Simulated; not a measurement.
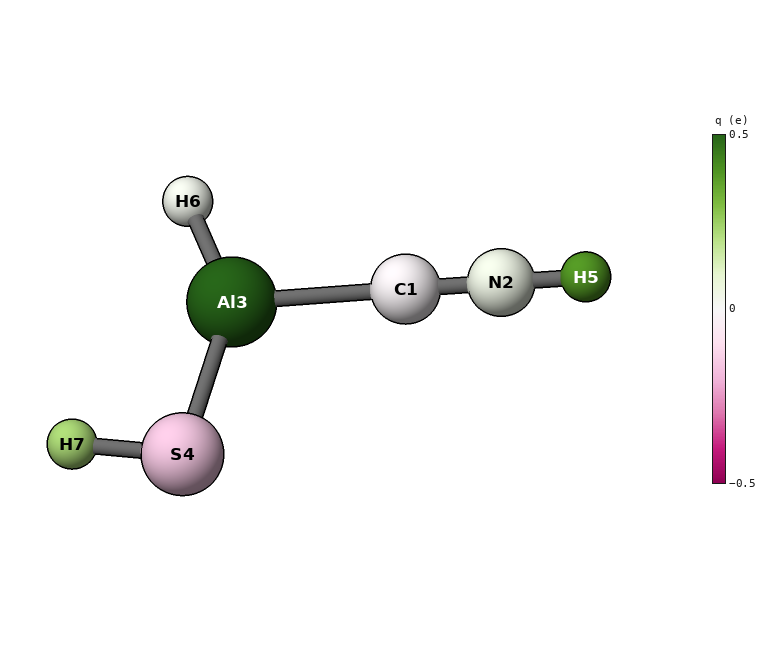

Atoms are coloured by their Mulliken charges. State: charge +1, singlet. Computed geometry: PBE0-D4/def2-TZVP optimisation. No frequency run is at hand to confirm it as a minimum. Method: RKS PBE0-D4/def2-TZVP.

> Which atom carries the highest charge (most positive or least negative)?

Al3 (0.50 e).

> And the lowest?

S4 (−0.15 e).

List the Mulliken charges.

```
atom  value (e)
  C1      −0.02
  N2       0.04
 Al3       0.50
  S4      −0.15
  H5       0.39
  H6       0.02
  H7       0.22
```

Mulliken values depend strongly on the basis set and can even reverse the polarity of a bond.

A run of the PBE0-D4/def2-TZVP calculation behind this (7 atoms in its input) took 29 s of wall time on 2 threads of Arm Neoverse V2. The host was shared, so the time is rough. The program was a development build.
